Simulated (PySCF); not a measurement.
# C2H9GaO: NMR shifts at several levels of theory, part 2 of 2

PySCF 2.14.0. Atoms count from 0. The steps go on from the part before.

### 8 Shielding tensors: CAM-B3LYP/pcSseg-2

The job: settings as JSON, then the geometry in Å.

```
{"job": {"kind": "nmr", "xc": "CAM-B3LYP", "basis": "pcSseg-2", "pop": false}, "charge": 0, "multiplicity": 1}
C      0.341720     2.213852    -0.482895
O      0.450371     0.847218    -0.822013
C     -0.707013     0.088467    -0.538403
Ga     2.333471    -0.100336    -0.461777
H      0.193825     2.340635     0.603638
H     -0.502838     2.670220    -1.024907
H      1.277465     2.700690    -0.783488
H     -0.926803     0.094440     0.543166
H     -1.568365     0.494782    -1.093142
H     -0.511336    -0.940107    -0.865661
H      3.232222     1.040493    -1.081446
H      2.046087    -1.410827    -1.294240
H      2.208418    -0.177419     1.115842
```

With the program's defaults for keys left out, this is: GIAO CAM-B3LYP/pcSseg-2 NMR shielding, non-relativistic, gas phase.

Standard output:

```text
coarse grid: 45208 points
cycle   1  E = -2081.7385149137  dE = -4.433e-01  |g| = 1.153e+00  |ddm| = 2.174e+00
cycle   2  E = -2081.6789190435  dE =  5.960e-02  |g| = 1.433e+00  |ddm| = 6.621e-01
cycle   3  E = -2081.8273046825  dE = -1.484e-01  |g| = 9.548e-02  |ddm| = 3.837e-01
cycle   4  E = -2081.8281744636  dE = -8.698e-04  |g| = 1.731e-02  |ddm| = 4.087e-02
cycle   5  E = -2081.8282201548  dE = -4.569e-05  |g| = 8.791e-03  |ddm| = 1.129e-02
cycle   6  E = -2081.8282314188  dE = -1.126e-05  |g| = 2.048e-03  |ddm| = 4.788e-03
cycle   7  E = -2081.8282321389  dE = -7.201e-07  |g| = 4.463e-04  |ddm| = 1.440e-03
final grid: 95264 points
cycle   8  E = -2081.8281970705  dE = -5.307e-08  |g| = 4.358e-04  |ddm| = 1.314e-03
cycle   9  E = -2081.8281970726  dE = -2.154e-09  |g| = 4.771e-04  |ddm| = 4.156e-04
cycle  10  E = -2081.8281971047  dE = -3.203e-08  |g| = 6.780e-05  |ddm| = 1.779e-04
cycle  11  E = -2081.8281971052  dE = -5.598e-10  |g| = 6.114e-06  |ddm| = 2.814e-05
converged SCF energy = -2081.8281971052

GIAO shielding tensors (ppm)
atom      isotropic    diamagn.    paramagn.     s11        s22        s33       span
  0 C      117.712     238.099    -120.387     82.687     88.568    181.882     99.195
  1 O      335.220     388.319     -53.099    307.323    339.959    358.378     51.056
  2 C      117.890     241.849    -123.959     83.509     88.291    181.870     98.362
  3 Ga    1409.769    2637.524   -1227.755   1305.417   1378.499   1545.391    239.974
  4 H       28.077      29.382      -1.305     24.629     26.074     33.529      8.900
  5 H       28.182      28.843      -0.661     24.695     25.531     34.318      9.623
  6 H       27.356      28.669      -1.313     22.868     26.280     32.920     10.052
  7 H       28.089      31.238      -3.149     24.663     26.099     33.506      8.842
  8 H       28.183      30.563      -2.381     24.673     25.548     34.328      9.655
  9 H       27.390      30.429      -3.038     22.913     26.269     32.989     10.077
 10 H       26.656      28.860      -2.204     20.214     24.043     35.712     15.499
 11 H       26.643      28.834      -2.192     20.249     23.923     35.755     15.506
 12 H       26.674      28.995      -2.322     20.674     24.192     35.155     14.481
```

It took 49 s on 1 thread of Arm Neoverse V2, shared host; peak memory 1.4 GiB.

In short: δ C0 64.8, O1 -5.5, Ga3 296, H10 4.68, H4 3.46 ppm (means over like atoms).

### 9 Nuclear shieldings: wB97X-D/pcSseg-2

Settings changed since step 8:

```diff
@@ -1,2 +1,2 @@
-{"job": {"kind": "nmr", "xc": "CAM-B3LYP", "basis": "pcSseg-2", "pop": false}, "charge": 0, "multiplicity": 1}
+{"job": {"kind": "nmr", "xc": "wB97X-D", "basis": "pcSseg-2", "pop": false}, "charge": 0, "multiplicity": 1}
 C      0.341720     2.213852    -0.482895
```

Method: GIAO wB97X-D/pcSseg-2 NMR shielding, non-relativistic, gas phase.

Standard output:

```text
coarse grid: 45208 points
cycle   1  E = -2081.7072359377  dE = -4.476e-01  |g| = 1.096e+00  |ddm| = 2.166e+00
cycle   2  E = -2081.6712433264  dE =  3.599e-02  |g| = 1.292e+00  |ddm| = 6.074e-01
cycle   3  E = -2081.7923296401  dE = -1.211e-01  |g| = 9.359e-02  |ddm| = 3.389e-01
cycle   4  E = -2081.7930806807  dE = -7.510e-04  |g| = 1.496e-02  |ddm| = 4.047e-02
cycle   5  E = -2081.7931241710  dE = -4.349e-05  |g| = 6.670e-03  |ddm| = 1.235e-02
cycle   6  E = -2081.7931321048  dE = -7.934e-06  |g| = 2.489e-03  |ddm| = 5.268e-03
final grid: 95264 points
cycle   7  E = -2081.7930332740  dE = -2.184e-06  |g| = 2.781e-03  |ddm| = 4.010e-03
cycle   8  E = -2081.7930326508  dE =  6.232e-07  |g| = 3.532e-03  |ddm| = 2.224e-03
cycle   9  E = -2081.7930344331  dE = -1.782e-06  |g| = 1.020e-04  |ddm| = 1.237e-03
cycle  10  E = -2081.7930344349  dE = -1.781e-09  |g| = 6.494e-05  |ddm| = 8.691e-05
cycle  11  E = -2081.7930344354  dE = -4.948e-10  |g| = 2.527e-05  |ddm| = 3.665e-05
converged SCF energy = -2081.7930344354

GIAO shielding tensors (ppm)
atom      isotropic    diamagn.    paramagn.     s11        s22        s33       span
  0 C      119.797     241.544    -121.747     85.558     91.240    182.594     97.035
  1 O      335.119     389.502     -54.383    306.342    340.927    358.087     51.744
  2 C      119.968     244.961    -124.993     86.347     90.971    182.586     96.239
  3 Ga    1419.144    2637.982   -1218.838   1317.459   1388.236   1551.736    234.276
  4 H       28.113      29.778      -1.665     24.659     26.069     33.611      8.952
  5 H       28.245      28.691      -0.446     24.752     25.574     34.407      9.655
  6 H       27.441      28.346      -0.905     22.927     26.362     33.034     10.106
  7 H       28.124      31.808      -3.683     24.692     26.093     33.588      8.896
  8 H       28.246      30.563      -2.316     24.733     25.588     34.418      9.686
  9 H       27.474      30.768      -3.294     22.970     26.351     33.100     10.130
 10 H       26.668      29.003      -2.335     20.231     24.054     35.719     15.488
 11 H       26.655      29.085      -2.430     20.267     23.935     35.762     15.495
 12 H       26.671      29.341      -2.670     20.659     24.191     35.164     14.506
```

Run time: 53 s. Hardware: 1 thread of Arm Neoverse V2, shared host; peak memory 1.4 GiB.

This run: δ C0 64.5, O1 -8.3, Ga3 293, H10 4.69, H4 3.42 ppm (means over like atoms).

### 10 NMR shieldings: LC-wPBE/pcSseg-2

Settings changed since step 9:

```diff
@@ -1,2 +1,2 @@
-{"job": {"kind": "nmr", "xc": "wB97X-D", "basis": "pcSseg-2", "pop": false}, "charge": 0, "multiplicity": 1}
+{"job": {"kind": "nmr", "xc": "LC-wPBE", "basis": "pcSseg-2", "pop": false}, "charge": 0, "multiplicity": 1}
 C      0.341720     2.213852    -0.482895
```

Level: GIAO LC-wPBE/pcSseg-2 NMR shielding, non-relativistic, gas phase.

Standard output:

```text
coarse grid: 45208 points
cycle   1  E = -2081.3441188390  dE = -4.164e-01  |g| = 1.212e+00  |ddm| = 2.169e+00
cycle   2  E = -2081.3161769138  dE =  2.794e-02  |g| = 1.405e+00  |ddm| = 6.303e-01
cycle   3  E = -2081.4452642435  dE = -1.291e-01  |g| = 1.087e-01  |ddm| = 3.405e-01
cycle   4  E = -2081.4462090533  dE = -9.448e-04  |g| = 3.009e-02  |ddm| = 5.164e-02
cycle   5  E = -2081.4463584784  dE = -1.494e-04  |g| = 1.126e-02  |ddm| = 1.832e-02
cycle   6  E = -2081.4463815942  dE = -2.312e-05  |g| = 3.380e-03  |ddm| = 8.045e-03
cycle   7  E = -2081.4463840571  dE = -2.463e-06  |g| = 3.826e-04  |ddm| = 2.762e-03
final grid: 95264 points
cycle   8  E = -2081.4463387311  dE = -4.829e-08  |g| = 4.483e-04  |ddm| = 1.656e-03
cycle   9  E = -2081.4463387678  dE = -3.672e-08  |g| = 4.110e-04  |ddm| = 4.762e-04
cycle  10  E = -2081.4463387740  dE = -6.202e-09  |g| = 7.864e-05  |ddm| = 1.731e-04
cycle  11  E = -2081.4463387939  dE = -1.995e-08  |g| = 2.036e-05  |ddm| = 3.894e-05
cycle  12  E = -2081.4463387941  dE = -1.523e-10  |g| = 1.115e-05  |ddm| = 3.170e-05
converged SCF energy = -2081.4463387941

GIAO shielding tensors (ppm)
atom      isotropic    diamagn.    paramagn.     s11        s22        s33       span
  0 C      123.846     239.773    -115.927     89.637     95.269    186.632     96.995
  1 O      346.080     386.781     -40.701    318.969    351.166    368.106     49.138
  2 C      124.008     243.076    -119.068     90.382     95.017    186.627     96.245
  3 Ga    1423.188    2638.042   -1214.854   1323.556   1392.295   1553.714    230.158
  4 H       28.099      29.629      -1.530     24.591     25.961     33.744      9.153
  5 H       28.212      28.823      -0.611     24.589     25.514     34.532      9.942
  6 H       27.425      28.550      -1.125     22.770     26.382     33.122     10.352
  7 H       28.109      31.545      -3.436     24.624     25.981     33.723      9.099
  8 H       28.213      30.596      -2.383     24.573     25.524     34.542      9.969
  9 H       27.457      30.623      -3.166     22.812     26.376     33.184     10.372
 10 H       26.769      28.995      -2.226     20.286     24.088     35.933     15.647
 11 H       26.757      29.041      -2.284     20.323     23.968     35.979     15.656
 12 H       26.779      29.280      -2.501     20.704     24.234     35.399     14.694
```

It took 63 s on 1 thread of Arm Neoverse V2, shared host; peak memory 1.3 GiB.

Key values: δ C0 64.4, O1 -13.4, Ga3 288, H10 4.55, H4 3.40 ppm (means over like atoms).

### 11 Shielding tensors: PBE0/6-31G

Settings changed since step 10:

```diff
@@ -1,2 +1,2 @@
-{"job": {"kind": "nmr", "xc": "LC-wPBE", "basis": "pcSseg-2", "pop": false}, "charge": 0, "multiplicity": 1}
+{"job": {"kind": "nmr", "xc": "PBE0", "basis": "6-31G", "pop": true}, "charge": 0, "multiplicity": 1}
 C      0.341720     2.213852    -0.482895
```

Level: GIAO PBE0/6-31G NMR shielding, non-relativistic, gas phase.

Standard output:

```text
coarse grid: 45208 points
cycle   1  E = -2080.8023735506  dE = -3.898e-01  |g| = 3.666e-01  |ddm| = 2.958e+00
cycle   2  E = -2080.7755679287  dE =  2.681e-02  |g| = 5.420e-01  |ddm| = 7.537e-01
cycle   3  E = -2080.8314141795  dE = -5.585e-02  |g| = 3.076e-02  |ddm| = 4.549e-01
cycle   4  E = -2080.8316152722  dE = -2.011e-04  |g| = 8.052e-03  |ddm| = 3.122e-02
cycle   5  E = -2080.8316306905  dE = -1.542e-05  |g| = 2.458e-03  |ddm| = 8.871e-03
cycle   6  E = -2080.8316323166  dE = -1.626e-06  |g| = 1.585e-04  |ddm| = 2.515e-03
final grid: 95264 points
cycle   7  E = -2080.8316018959  dE = -2.387e-08  |g| = 1.116e-04  |ddm| = 6.731e-04
cycle   8  E = -2080.8316018965  dE = -6.366e-10  |g| = 1.103e-04  |ddm| = 1.598e-04
cycle   9  E = -2080.8316018981  dE = -1.552e-09  |g| = 8.334e-06  |ddm| = 6.517e-05
cycle  10  E = -2080.8316018981  dE = -2.046e-11  |g| = 4.510e-06  |ddm| = 1.281e-05
converged SCF energy = -2080.8316018981

GIAO shielding tensors (ppm)
atom      isotropic    diamagn.    paramagn.     s11        s22        s33       span
  0 C      139.728     244.780    -105.052    107.818    112.756    198.610     90.792
  1 O      339.278     394.663     -55.385    310.726    350.602    356.505     45.779
  2 C      139.865     248.099    -108.235    108.391    112.560    198.643     90.252
  3 Ga    1777.303    2635.815    -858.512   1686.249   1770.283   1875.376    189.127
  4 H       29.371      28.592       0.779     25.801     27.062     35.249      9.448
  5 H       29.433      29.051       0.381     25.502     26.808     35.988     10.486
  6 H       28.505      29.678      -1.173     23.259     27.539     34.716     11.457
  7 H       29.390      30.220      -0.830     25.855     27.075     35.240      9.386
  8 H       29.431      30.583      -1.153     25.482     26.814     35.995     10.514
  9 H       28.519      30.355      -1.836     23.256     27.549     34.753     11.496
 10 H       27.311      30.237      -2.926     20.288     25.672     35.975     15.687
 11 H       27.278      30.178      -2.901     20.277     25.545     36.011     15.734
 12 H       27.310      30.192      -2.882     20.601     25.968     35.360     14.759
```

Run time: 5.3 s. Hardware: 1 thread of Arm Neoverse V2, shared host; peak memory 0.46 GiB.

In short: δ C0 59.7, O1 -20.8, Ga3 265, H10 5.31, H4 3.50 ppm (means over like atoms).

### 12 Comparing the runs: NMR shifts

Shifts (ppm), means over like atoms, with basis size and wall time:

```
               run    C0   H10    H4     O1  Ga3  functions   time
     PBE0/pcSseg-2  64.7  4.75  3.41   -3.7  292        297   34 s
 mPW1PW91/pcSseg-2  64.7  4.72  3.40   -4.2  287        297   33 s
     WP04/pcSseg-2  65.0  3.95  3.33    4.3  229        297   40 s
    B97-2/pcSseg-2  64.1  4.66  3.41   -2.1  280        297   41 s
BHandHLYP/pcSseg-2  62.5  4.45  3.39  -13.1  256        297   36 s
CAM-B3LYP/pcSseg-2  64.8  4.68  3.46   -5.5  296        297   49 s
  wB97X-D/pcSseg-2  64.5  4.69  3.42   -8.3  293        297   53 s
  LC-wPBE/pcSseg-2  64.4  4.55  3.40  -13.4  288        297   63 s
        PBE0/6-31G  59.7  5.31  3.50  -20.8  265         72  5.3 s
```

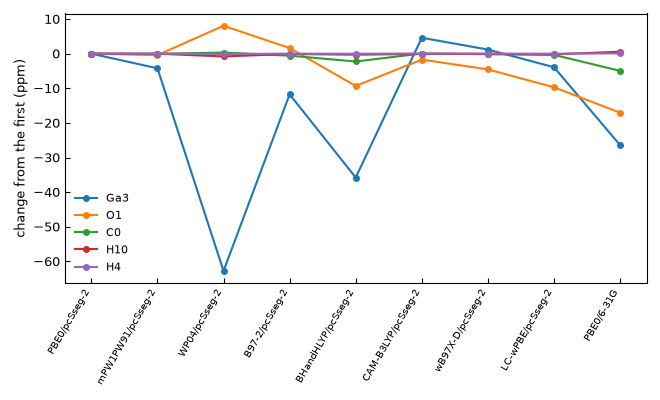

How the tabulated atoms move from run to run.

### 13 Results

The summary covers parts 1 to 2.

```
                                                               quantity                 value
                                                            point group                    C1
                                   rotational constants (main isotopes)  8.41, 2.45, 2.02 GHz
13C shifts against TMS (PBE0/pcSseg-2, means over atoms taken as alike)              64.7 ppm
 1H shifts against TMS (PBE0/pcSseg-2, means over atoms taken as alike)        4.75, 3.41 ppm
                                 17O shifts against H2O (PBE0/pcSseg-2)              -3.7 ppm
                              71Ga shifts against GaH4- (PBE0/pcSseg-2)               292 ppm
                                              range of the shift of Ga3        229 to 296 ppm
```

Single values in the summary come from the first run of each kind that ended normally (PBE0/pcSseg-2), which need not be the best level. Relaxing lowered the energy by 0.130 eV in 13 steps; the close pair that moved most is Ga3–H10, from 1.520 to 1.579 Å. At PBE0/pcSseg-2: The largest span, 228 ppm, is at Ga3, where the paramagnetic term is -1212 ppm. Across the 9 runs the shift of Ga3 moves most, between 229 (WP04/pcSseg-2) and 296 ppm (CAM-B3LYP/pcSseg-2). Part of that comes from the computed reference. Spin-orbit coupling is left out, which matters for shieldings and couplings at and beside the heavy atoms.
